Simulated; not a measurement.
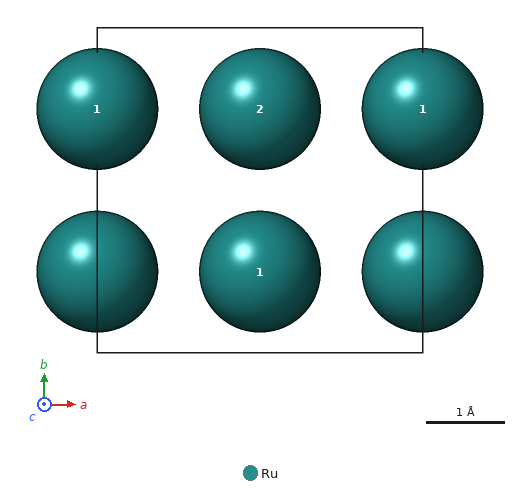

**Figure 1.** The starting structure (spheres-only view of the cell 2 times as large as that of the calculation, set on its symmetry axes, along the c axis; atoms are numbered from 1 in the order of the input).

**Ru: geometry relaxation (part 1 of 2)**

The run: geometry relaxation of Ru (I4₁/amd, 2 atoms in the cell). Method and program: DFT, PBE, plane waves, PAW, no spin polarisation.

Figures and captions count atoms from 1; the log counts them from 0 in places.

What the program printed:
```
Engine: dft, aarch64-unknown-linux-gnu
Pseudopotentials: kind: paw
Pseudopotential: Ru, paw, valence charge 16, recommended cutoff 420 eV (normal), Ru.paw
Functional definition: PBE
  parameter kappa = 0.804
  parameter beta = 0.06672455060314922
  exchange = pbe_x(kappa = kappa, mu = beta*pi^2/3)
  correlation = pbe_c(beta = beta)
Crystal: 2 atoms, lattice volume = 21.678 Å³
Basis set: ecut = 420 eV, 417 PW (Γ), exchange–correlation on 48×48×48 points (8 copies of the dense FFT grid, shifted against one another)
Bands: 20, of which v1, the nominal top of the filled ones, is band 16 counted from 1 (15 counted from 0)
Symmetry: 16 space group operations
Space group: I41/amd (ITA 141), of the structure as read, at distance tolerance 2.8e-5 Å
k-points: 405 of 4913
Non-local potential: Ru, projectors of the file, l = 0: 3, l = 1: 2, l = 2: 2, l = 3: 1
PAW form: soft (Blöchl's): semilocal exchange-correlation on the pseudo side does not see the compensation charge
PAW one-centre angular grid: Ru, 590 points (default); XC on 64 Gauss nodes
Initial density: superposition of atomic densities (neutral atoms: chi_scale 0, normalization atom), corrected by the library's trained network
Initial wavefunctions: pseudopotential atomic-orbital guess
Functional: x = pbe(κ = 0.804, μ = 0.2195149727645171), c = pbe(β = 0.06672455060314922)
SCF iter   1: F=—  HF=-11751.603659 eV  |F-HF|=—  |Δ(HF+E_count)|=         —  Δρ=1.89e-2  dr2=6.74e-2  ethr=1.77e-3  ⟨swp⟩=5.0  Hψ=35741  notcnv=0
preconditioner: auto → none  [metal: Δε(μ)=0.006 eV  Ē_g=8.022 eV  σ=0.100 eV  W_gap=0.01  n_scr=4 (ndim 8)  ℏωp=31.9 eV  f_vac=0.000  D(μ)=2.35/eV (n_scr^D=36)  sad-step TF]
SCF iter   2: F=—  HF=-11751.577195 eV  |F-HF|=—  |Δ(HF+E_count)|=   2.65e-2  Δρ=1.04e-2  dr2=2.05e-2  ethr=2.11e-4  ⟨swp⟩=1.3  Hψ=11465  notcnv=0
SCF iter   3: F=—  HF=-11751.570882 eV  |F-HF|=—  |Δ(HF+E_count)|=   6.31e-3  Δρ=1.05e-3  dr2=1.29e-4  ethr=6.40e-5  ⟨swp⟩=2.0  Hψ=15574  notcnv=0
SCF iter   4: F=—  HF=-11751.570917 eV  |F-HF|=—  |Δ(HF+E_count)|=   3.54e-5  Δρ=3.61e-4  dr2=2.18e-5  ethr=4.03e-7  ⟨swp⟩=2.1  Hψ=13316  notcnv=0
SCF iter   5: F=—  HF=-11751.570912 eV  |F-HF|=—  |Δ(HF+E_count)|=   5.23e-6  Δρ=6.14e-5  dr2=6.47e-7  ethr=6.81e-8  ⟨swp⟩=2.7  Hψ=15397  notcnv=0
SCF iter   6: F=-11751.570912 eV  HF=-11751.570912 eV  |F-HF|=1.95e-9  |Δ(HF+E_count)|=   2.16e-7  Δρ=9.60e-6  dr2=6.15e-9  ethr=3.13e-10  ⟨swp⟩=8.8  Hψ=54526  notcnv=0
SCF 1 converged in 6 iterations: F = -11751.570912 eV  dr2 = 6.15e-9
  greatest PAW one-centre occupation: 0.999 electrons in one spin orbital (limit 2), on the Ru atom at site 1 (counted from 0), in its partial waves of l = 0
relax step   1: F+E_penalty+E_count = -11751.57091193 eV  Δ(F+E_penalty+E_count) = +0.000e0 eV  max|allowed force component| = 3.469e-17 eV/Å  Δτ_max = 0.0000 Å  P = +192.818 GPa  Ω = 21.678 Å³  fix = [volume]  reactions: volume +192.818 GPa  (6 SCF iters, dr2 threshold 1.00e-7 eV, accepted)
Basis set: ecut = 420 eV, 419 PW (Γ), exchange–correlation on 48×48×48 points (8 copies of the dense FFT grid, shifted against one another)
Initial density: handed on by an earlier stage of this run
Initial wavefunctions: those handed on with the density
iter 1 solved again at ethr=2.67e-5 eV; its pass at ethr=3.10e-3 eV (dr2=8.56e-3 eV) is discarded
SCF iter   1: F=—  HF=-11751.708342 eV  |F-HF|=—  |Δ(HF+E_count)|=         —  Δρ=1.36e-2  dr2=8.53e-3  ethr=2.67e-5  ⟨swp⟩=1.8  Hψ=47057  notcnv=0
preconditioner: auto → none  [metal: Δε(μ)=0.003 eV  Ē_g=7.914 eV  σ=0.100 eV  W_gap=0.01  n_scr=4 (ndim 8)  ℏωp=31.9 eV  f_vac=0.000  D(μ)=2.61/eV (n_scr^D=44)]
SCF iter   2: F=—  HF=-11751.707085 eV  |F-HF|=—  |Δ(HF+E_count)|=   1.26e-3  Δρ=6.06e-3  dr2=1.47e-3  ethr=2.67e-5  ⟨swp⟩=1.3  Hψ=9153  notcnv=0
SCF iter   3: F=—  HF=-11751.706963 eV  |F-HF|=—  |Δ(HF+E_count)|=   1.22e-4  Δρ=8.23e-4  dr2=5.99e-5  ethr=4.60e-6  ⟨swp⟩=1.0  Hψ=8100  notcnv=0
SCF iter   4: F=—  HF=-11751.706952 eV  |F-HF|=—  |Δ(HF+E_count)|=   1.07e-5  Δρ=1.05e-4  dr2=5.11e-7  ethr=1.87e-7  ⟨swp⟩=2.8  Hψ=15653  notcnv=0
iter 5 did not close the SCF: its close was put off for the readings that it lacked (scf_convergence_deferred on its scf_iter line)
SCF iter   5: F=-11751.706952 eV  HF=-11751.706952 eV  |F-HF|=2.18e-8  |Δ(HF+E_count)|=   1.53e-7  Δρ=1.72e-5  dr2=3.34e-8  ethr=1.60e-9  ⟨swp⟩=2.1  Hψ=12158  notcnv=0
SCF iter   6: F=-11751.706952 eV  HF=-11751.706952 eV  |F-HF|=1.98e-10  |Δ(HF+E_count)|=   1.13e-8  Δρ=2.45e-6  dr2=6.74e-10  ethr=1.04e-10  ⟨swp⟩=5.7  Hψ=51359  notcnv=0
SCF 2 converged in 6 iterations: F = -11751.706952 eV  dr2 = 6.74e-10
relax step   2: F+E_penalty+E_count = -11751.70695228 eV  Δ(F+E_penalty+E_count) = -1.360e-1 eV  max|allowed force component| = 2.082e-17 eV/Å  Δτ_max = 0.0000 Å  P = +187.816 GPa  Ω = 21.678 Å³  energy of the carried Pulay correction = +1.627e-5 eV  fix = [volume]  reactions: volume +187.816 GPa  (6 SCF iters, dr2 threshold 2.00e-7 eV, accepted)
iter 1 solved again at ethr=1.94e-6 eV; its pass at ethr=3.10e-3 eV (dr2=6.21e-4 eV) is discarded
SCF iter   1: F=—  HF=-11751.712092 eV  |F-HF|=—  |Δ(HF+E_count)|=         —  Δρ=3.56e-3  dr2=5.41e-4  ethr=1.94e-6  ⟨swp⟩=2.1  Hψ=45870  notcnv=0
preconditioner: auto → none  [metal: Δε(μ)=0.001 eV  Ē_g=7.899 eV  σ=0.100 eV  W_gap=0.00  n_scr=4 (ndim 8)  ℏωp=31.9 eV  f_vac=0.000  D(μ)=2.50/eV (n_scr^D=36)]
SCF iter   2: F=—  HF=-11751.712006 eV  |F-HF|=—  |Δ(HF+E_count)|=   8.60e-5  Δρ=1.55e-3  dr2=9.77e-5  ethr=1.69e-6  ⟨swp⟩=1.0  Hψ=8100  notcnv=0
SCF iter   3: F=—  HF=-11751.711997 eV  |F-HF|=—  |Δ(HF+E_count)|=   8.84e-6  Δρ=1.83e-4  dr2=3.31e-6  ethr=3.05e-7  ⟨swp⟩=1.0  Hψ=8102  notcnv=0
iter 4 did not close the SCF: its close was put off for the readings that it lacked (scf_convergence_deferred on its scf_iter line)
SCF iter   4: F=-11751.711996 eV  HF=-11751.711996 eV  |F-HF|=4.41e-9  |Δ(HF+E_count)|=   8.41e-7  Δρ=2.62e-5  dr2=3.27e-8  ethr=1.03e-8  ⟨swp⟩=2.6  Hψ=15197  notcnv=0
iter 5 did not close the SCF: its close was put off for the readings that it lacked (scf_convergence_deferred on its scf_iter line)
SCF iter   5: F=-11751.711996 eV  HF=-11751.711996 eV  |F-HF|=1.11e-10  |Δ(HF+E_count)|=   8.18e-9  Δρ=6.39e-6  dr2=1.91e-9  ethr=1.02e-10  ⟨swp⟩=2.1  Hψ=12756  notcnv=0
SCF iter   6: F=-11751.711996 eV  HF=-11751.711996 eV  |F-HF|=5.46e-12  |Δ(HF+E_count)|=  4.00e-10  Δρ=4.59e-7  dr2=1.74e-11  ethr=5.98e-12  ⟨swp⟩=4.8  Hψ=45532  notcnv=0
SCF 3 converged in 6 iterations: F = -11751.711996 eV  dr2 = 1.74e-11
relax step   3: F+E_penalty+E_count = -11751.71199646 eV  Δ(F+E_penalty+E_count) = -5.044e-3 eV  max|allowed force component| = 1.388e-17 eV/Å  Δτ_max = 0.0000 Å  P = +187.234 GPa  Ω = 21.678 Å³  energy of the carried Pulay correction = +2.005e-5 eV  fix = [volume]  reactions: volume +187.234 GPa  (6 SCF iters, dr2 threshold 2.00e-7 eV, accepted)
Initial wavefunctions: pseudopotential atomic-orbital guess (no wavefunctions were taken with the density)
iter 1 solved again at ethr=1.76e-8 eV; its pass at ethr=3.10e-3 eV (dr2=5.62e-6 eV) is discarded
SCF iter   1: F=—  HF=-11751.711697 eV  |F-HF|=—  |Δ(HF+E_count)|=         —  Δρ=2.88e-4  dr2=2.10e-6  ethr=1.76e-8  ⟨swp⟩=3.7  Hψ=59723  notcnv=0
preconditioner: auto → none  [metal: Δε(μ)=0.004 eV  Ē_g=7.898 eV  σ=0.100 eV  W_gap=0.01  n_scr=4 (ndim 8)  ℏωp=31.9 eV  f_vac=0.000  D(μ)=2.50/eV (n_scr^D=36)]
SCF iter   2: F=—  HF=-11751.711705 eV  |F-HF|=—  |Δ(HF+E_count)|=   8.01e-6  Δρ=1.26e-4  dr2=2.79e-7  ethr=6.57e-9  ⟨swp⟩=1.9  Hψ=13163  notcnv=0
SCF iter   3: F=—  HF=-11751.711707 eV  |F-HF|=—  |Δ(HF+E_count)|=   1.86e-6  Δρ=2.87e-5  dr2=1.25e-8  ethr=8.72e-10  ⟨swp⟩=2.3  Hψ=11592  notcnv=0
iter 4 did not close the SCF: its close was put off for the readings that it lacked (scf_convergence_deferred on its scf_iter line)
SCF iter   4: F=-11751.711707 eV  HF=-11751.711707 eV  |F-HF|=4.67e-10  |Δ(HF+E_count)|=   1.18e-7  Δρ=2.34e-6  dr2=1.89e-10  ethr=3.92e-11  ⟨swp⟩=2.5  Hψ=13199  notcnv=0
iter 5 did not close the SCF: its close was put off for the readings that it lacked (scf_convergence_deferred on its scf_iter line)
SCF iter   5: F=-11751.711707 eV  HF=-11751.711707 eV  |F-HF|=3.64e-12  |Δ(HF+E_count)|=  4.87e-10  Δρ=1.18e-7  dr2=1.47e-12  ethr=1.00e-12  ⟨swp⟩=2.3  Hψ=14250  notcnv=0
SCF iter   6: F=-11751.711707 eV  HF=-11751.711707 eV  |F-HF|=3.64e-12  |Δ(HF+E_count)|=    0.00e0  Δρ=4.11e-8  dr2=5.89e-14  ethr=1.00e-12  ⟨swp⟩=4.0  Hψ=34479  notcnv=0
SCF 4 converged in 6 iterations: F = -11751.711707 eV  dr2 = 5.89e-14
relax step   4: F+E_penalty+E_count = -11751.71170695 eV  Δ(F+E_penalty+E_count) = +2.895e-4 eV  max|allowed force component| = 4.857e-17 eV/Å  Δτ_max = 0.0000 Å  P = +187.237 GPa  Ω = 21.678 Å³  fix = [volume]  reactions: volume +187.237 GPa  stress off target by 2.43e-1 GPa on what of the cell is left free  SCF on the basis re-selected at this cell (its energy is not comparable with the rows above)  (6 SCF iters)
basis re-selected at this cell: Δ(F+E_penalty+E_count) = +2.895e-4 eV, ΔP = +0.003 GPa vs the last step (what re-selecting the basis moved, of the pressure what is left beyond the Pulay correction that the steps carried, after the strain that the cell walked since its last selection, with what the two solves' SCF thresholds leave and, on support functions, any second-order correction that the steps lacked; it is no measure of the basis error at this ecutwfc). This SCF's stress stands 2.43e-1 GPa from its target on what of the cell is left free (relax.cell.stress_tol is 2.10e-1 GPa) and its largest allowed force component is 4.86e-17 eV/Å (relax.f_tol is 5.00e-3 eV/Å): not within both, so this SCF does not close the relaxation
iter 1 solved again at ethr=4.69e-9 eV; its pass at ethr=3.10e-3 eV (dr2=1.50e-6 eV) is discarded
SCF iter   1: F=—  HF=-11751.711713 eV  |F-HF|=—  |Δ(HF+E_count)|=         —  Δρ=1.50e-4  dr2=9.43e-7  ethr=4.69e-9  ⟨swp⟩=3.1  Hψ=42543  notcnv=0
preconditioner: auto → none  [metal: Δε(μ)=0.002 eV  Ē_g=7.898 eV  σ=0.100 eV  W_gap=0.01  n_scr=4 (ndim 8)  ℏωp=31.9 eV  f_vac=0.000  D(μ)=2.51/eV (n_scr^D=36)]
SCF iter   2: F=—  HF=-11751.711715 eV  |F-HF|=—  |Δ(HF+E_count)|=   2.74e-6  Δρ=6.51e-5  dr2=1.72e-7  ethr=2.95e-9  ⟨swp⟩=1.0  Hψ=8100  notcnv=0
iter 3 did not close the SCF: its close was put off for the readings that it lacked (scf_convergence_deferred on its scf_iter line)
SCF iter   3: F=-11751.711715 eV  HF=-11751.711715 eV  |F-HF|=4.11e-9  |Δ(HF+E_count)|=   2.19e-8  Δρ=7.63e-6  dr2=6.33e-9  ethr=5.37e-10  ⟨swp⟩=1.2  Hψ=8546  notcnv=0
iter 4 did not close the SCF: its close was put off for the readings that it lacked (scf_convergence_deferred on its scf_iter line)
SCF iter   4: F=-11751.711715 eV  HF=-11751.711715 eV  |F-HF|=9.09e-12  |Δ(HF+E_count)|=   1.96e-9  Δρ=1.06e-6  dr2=4.97e-11  ethr=1.98e-11  ⟨swp⟩=2.3  Hψ=14803  notcnv=0
iter 5 did not close the SCF: its close was put off for the readings that it lacked (scf_convergence_deferred on its scf_iter line)
SCF iter   5: F=-11751.711715 eV  HF=-11751.711715 eV  |F-HF|=3.64e-12  |Δ(HF+E_count)|=  1.46e-11  Δρ=2.64e-7  dr2=2.84e-12  ethr=1.00e-12  ⟨swp⟩=1.1  Hψ=8224  notcnv=0
SCF iter   6: F=-11751.711715 eV  HF=-11751.711715 eV  |F-HF|=0.00e0  |Δ(HF+E_count)|=    0.00e0  Δρ=1.66e-8  dr2=1.50e-14  ethr=1.00e-12  ⟨swp⟩=4.0  Hψ=36090  notcnv=0
SCF 5 converged in 6 iterations: F = -11751.711715 eV  dr2 = 1.50e-14
relax step   5: F+E_penalty+E_count = -11751.71171524 eV  Δ(F+E_penalty+E_count) = -8.293e-6 eV  max|allowed force component| = 3.469e-17 eV/Å  Δτ_max = 0.0000 Å  P = +187.257 GPa  Ω = 21.678 Å³  energy of the carried Pulay correction = -9.824e-7 eV  fix = [volume]  reactions: volume +187.257 GPa  (6 SCF iters, dr2 threshold 1.48e-7 eV, accepted)
iter 1 solved again at ethr=1.28e-8 eV; its pass at ethr=3.10e-3 eV (dr2=4.11e-6 eV) is discarded
SCF iter   1: F=—  HF=-11751.711713 eV  |F-HF|=—  |Δ(HF+E_count)|=         —  Δρ=1.00e-5  dr2=5.71e-10  ethr=1.28e-8  ⟨swp⟩=3.8  Hψ=60093  notcnv=0
SCF iter   2: F=—  HF=-11751.711716 eV  |F-HF|=—  |Δ(HF+E_count)|=   2.33e-6  Δρ=5.00e-6  dr2=1.28e-10  ethr=1.78e-12  ⟨swp⟩=3.0  Hψ=20302  notcnv=0
iter 3 did not close the SCF: its close was put off for the readings that it lacked (scf_convergence_deferred on its scf_iter line)
SCF iter   3: F=-11751.711716 eV  HF=-11751.711716 eV  |F-HF|=4.73e-11  |Δ(HF+E_count)|=   7.19e-9  Δρ=4.49e-7  dr2=3.94e-12  ethr=1.00e-12  ⟨swp⟩=1.0  Hψ=8100  notcnv=0
iter 4 did not close the SCF: its close was put off for the readings that it lacked (scf_convergence_deferred on its scf_iter line)
SCF iter   4: F=-11751.711716 eV  HF=-11751.711716 eV  |F-HF|=3.64e-12  |Δ(HF+E_count)|=  5.09e-11  Δρ=6.74e-8  dr2=2.21e-13  ethr=1.00e-12  ⟨swp⟩=1.0  Hψ=8100  notcnv=0
iter 5 did not close the SCF: its close was put off for the readings that it lacked (scf_convergence_deferred on its scf_iter line)
SCF iter   5: F=-11751.711716 eV  HF=-11751.711716 eV  |F-HF|=3.64e-12  |Δ(HF+E_count)|=    0.00e0  Δρ=3.22e-8  dr2=4.71e-14  ethr=1.00e-12  ⟨swp⟩=1.0  Hψ=8100  notcnv=0
iter 6 did not close the SCF: its close was put off for the readings that it lacked (scf_convergence_deferred on its scf_iter line)
SCF iter   6: F=-11751.711716 eV  HF=-11751.711716 eV  |F-HF|=1.82e-12  |Δ(HF+E_count)|=  1.82e-12  Δρ=1.04e-8  dr2=1.84e-14  ethr=1.00e-12  ⟨swp⟩=1.0  Hψ=8100  notcnv=0
SCF iter   7: F=-11751.711716 eV  HF=-11751.711716 eV  |F-HF|=1.82e-12  |Δ(HF+E_count)|=  1.82e-12  Δρ=3.07e-9  dr2=1.64e-15  ethr=1.00e-12  ⟨swp⟩=2.6  Hψ=25070  notcnv=0
SCF 6 converged in 7 iterations: F = -11751.711716 eV  dr2 = 1.64e-15
relax step   6: F+E_penalty+E_count = -11751.71171565 eV  Δ(F+E_penalty+E_count) = -4.109e-7 eV  max|allowed force component| = 5.551e-17 eV/Å  Δτ_max = 0.0000 Å  P = +187.257 GPa  Ω = 21.678 Å³  fix = [volume]  reactions: volume +187.257 GPa  stress off target by 8.40e-3 GPa on what of the cell is left free  SCF on the basis re-selected at this cell (its energy is not comparable with the rows above)  (7 SCF iters)
```

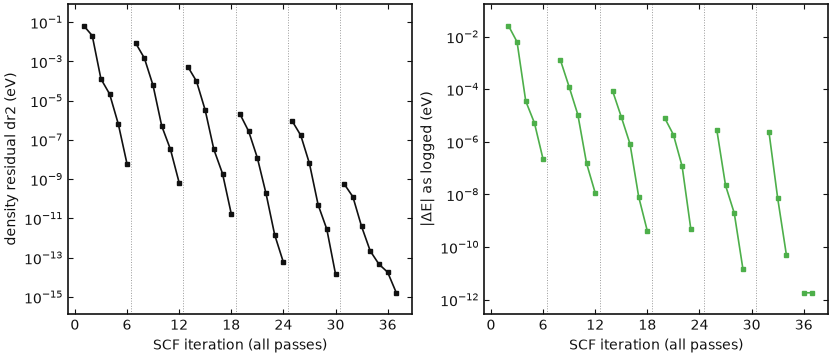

**Figure 2.** Convergence of the self-consistent field: density residual dr2 and size of the energy change against the SCF iteration. The dotted lines part the SCF passes of the relaxation: geometry steps, rejected trials and re-solves on a re-selected basis. The 6 passes take 6 to 7 iterations each, 37 in all.

Timing: the run behind this (2 atoms in its input) took 63 s on one thread of Arm Neoverse V1, with a peak memory of 0.44 GiB. The command was `dft run input.yaml --threads 1 --pin off --max-ram 2048MiB --backend cpu --events-out ev --progress --plain --runs-dir out`. The host was shared with other jobs. The program was a development build.
